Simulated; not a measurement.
CH6B2F2GeO

```yaml
atoms:
  - { symbol: B, position_ang: [-2.0994, 0.9033, -0.3618] }
  - { symbol: O, position_ang: [-1.1043, 0.3309, 0.3242] }
  - { symbol: C, position_ang: [0.2272, 0.2046, -0.1274] }
  - { symbol: Ge, position_ang: [0.7241, -1.7298, -0.0322] }
  - { symbol: B, position_ang: [1.2129, 1.1122, 0.6876] }
  - { symbol: F, position_ang: [2.4879, 1.1216, 0.3783] }
  - { symbol: F, position_ang: [0.8298, 1.8669, 1.6800] }
  - { symbol: H, position_ang: [-1.8958, 1.3590, -1.4592] }
  - { symbol: H, position_ang: [-3.1828, 0.9392, 0.1482] }
  - { symbol: H, position_ang: [0.3110, 0.4830, -1.1842] }
  - { symbol: H, position_ang: [-0.3616, -2.5137, -0.7743] }
  - { symbol: H, position_ang: [2.0874, -1.9423, -0.6986] }
  - { symbol: H, position_ang: [0.7838, -2.1696, 1.4342] }
```

Theory: RHF/def2-SVP.

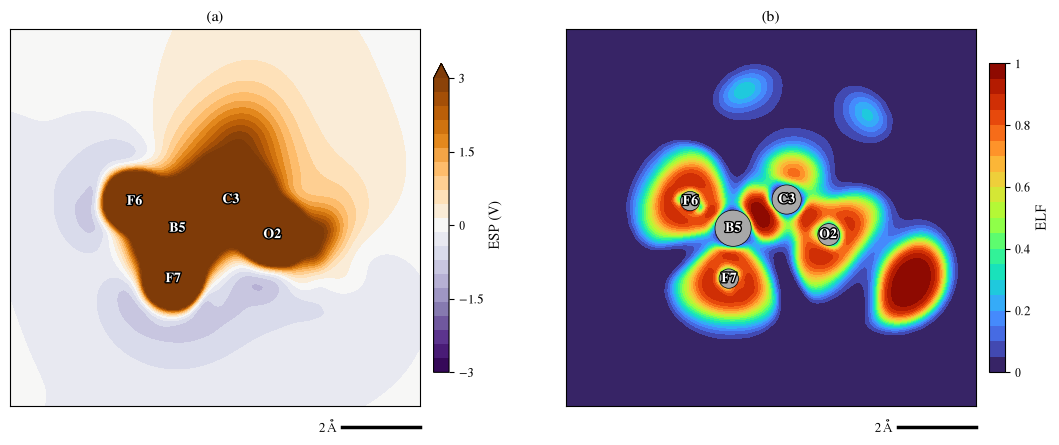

Figure 1. (a) molecular electrostatic potential; (b) ELF on the plane of atoms C3, B5 and F6. Grey discs cover the atomic cores in the ELF map.

What does the map show?

- Atoms in the plane: O, C, B and F.
- B–F (1.30 Å): the ELF peaks at about 0.85 between the atoms: a polar covalent bond.
- C–O (1.41 Å): the ELF peaks at about 0.90 between the atoms (a polar covalent bond).
- C–B (1.57 Å): the ELF peaks at about 1 between the atoms: localised, covalent bonding.
- The ELF also peaks beside F7, O2 and F6, away from the bonds: lone-pair regions.
- In this plane, outside the dense part of the molecule, the potential is most negative (−1.0 V) near O2.

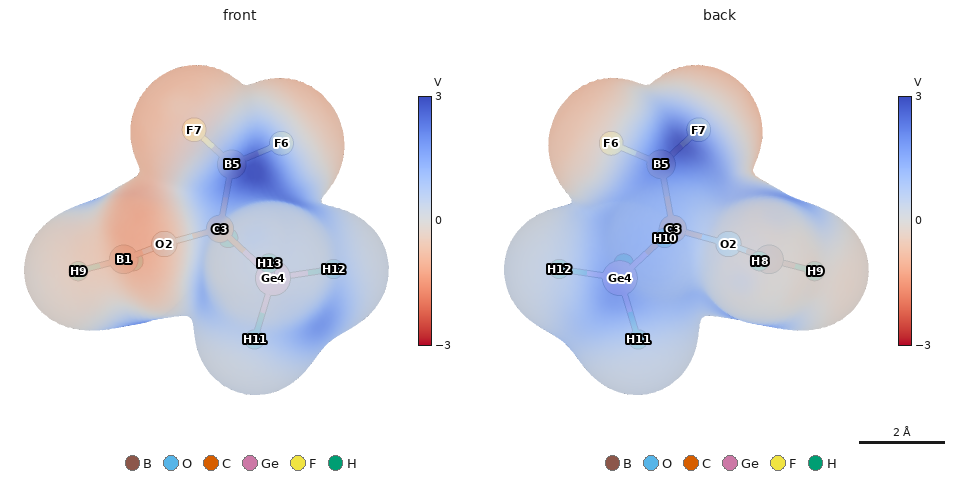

Figure 2. The molecular electrostatic potential painted on the density surface at 0.002 e/bohr³, seen from the front and from behind; the colour scale runs from red (negative) to blue (positive).

Describe the electrostatic potential map.

The most negative region (about −1.2 V) lies over O2, the most positive (about +2.8 V) over B5. O2 is a likely acceptor of a hydrogen bond.

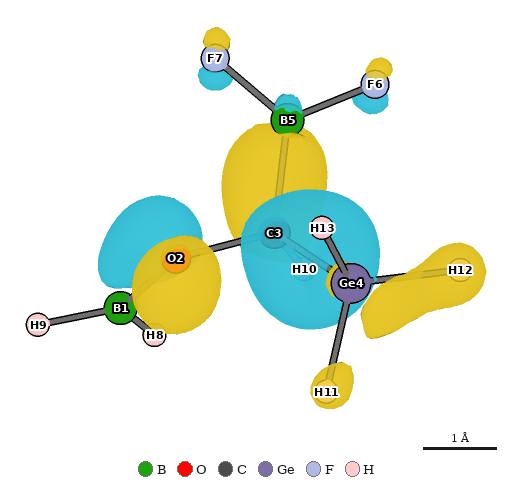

Figure 3. The HOMO at ±0.15 Å⁻³ᐟ² (yellow and cyan are the two phases), seen at a tilt.

What is the character of this orbital?

It lies mainly on C3 (about 30 %), Ge4 (about 20 %), O2 (about 20 %) and B5 (about 10 %). Its energy is −11.62 eV.

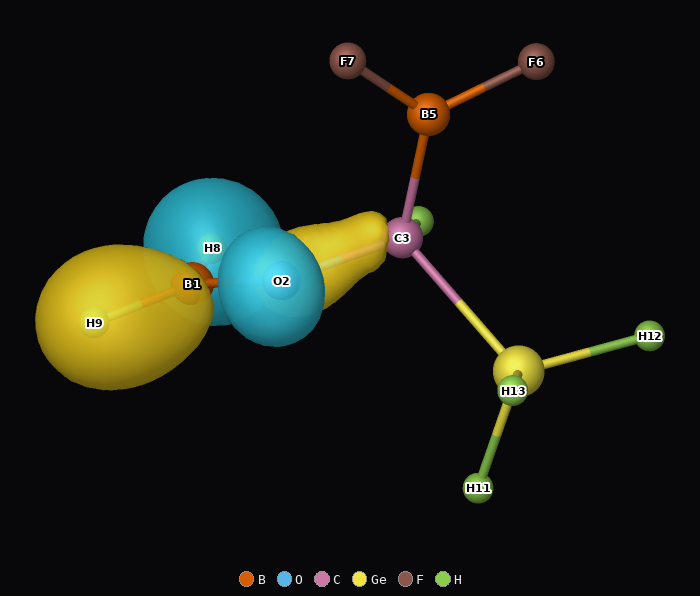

Figure 4. The HOMO−1 at ±0.2 Å⁻³ᐟ² (yellow and cyan are the two phases), seen at a tilt.

Where does this orbital lie, and at what energy?

It lies mainly on B1 (about 30 %), O2 (about 20 %), H8 (about 20 %) and H9 (about 20 %). Its energy is −12.50 eV.

The run behind this (13 atoms in its input) took 63 s of wall time on 2 threads of Intel Xeon 6975P-C (Granite Rapids), with a peak memory of 0.46 GiB. Command: `dft run input.yaml --threads 2 --pin off --max-ram 3072MiB --backend cpu --events-out ev --progress --plain --runs-dir out`. The host was shared, so the time is rough. The program was a development build.
